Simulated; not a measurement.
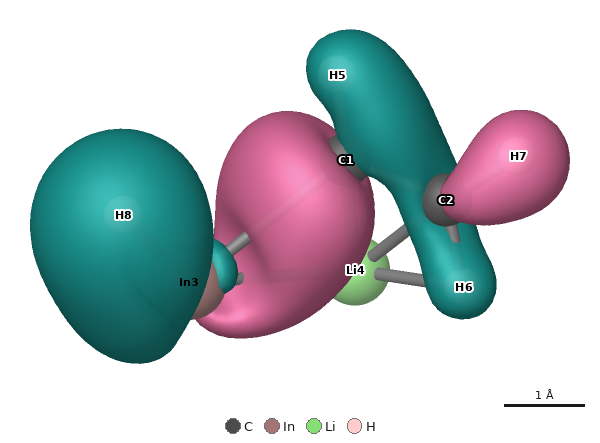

Figure. C2H4InLi. The HOMO−1 at ±0.1 Å⁻³ᐟ² (teal and pink are the two phases), seen at a tilt.

Geometry: PBE-D3(BJ)/def2-SVP; core potentials replace the inner electrons of In.

These are results of an electronic-structure code, isolated molecule in a Gaussian basis; Kohn-Sham density functional theory, functional PBE0, not measurements.

```tsv
atom	x (Å)	y (Å)	z (Å)
C	0.5657	1.6920	0.6367
C	1.0972	2.8759	0.2488
In	0.2169	-0.1310	-1.0358
Li	-0.6505	2.2798	-0.9159
H	0.6308	1.4682	1.7193
H	1.1310	3.1833	-0.8360
H	1.5922	3.6241	0.8997
H	1.1699	-1.3454	-0.0900
```

**What is the character of this orbital?**

By Hirshfeld shares it lies mainly on C1 (about 30 %), In3 (about 25 %), H8 (about 25 %) and C2 (about 10 %). Its energy is −6.93 eV.

Cost: the run behind this (8 atoms in its input) needed 5.1 s on 2 threads of Arm Neoverse V1. The host was shared, so the time is rough. The program was a development build.
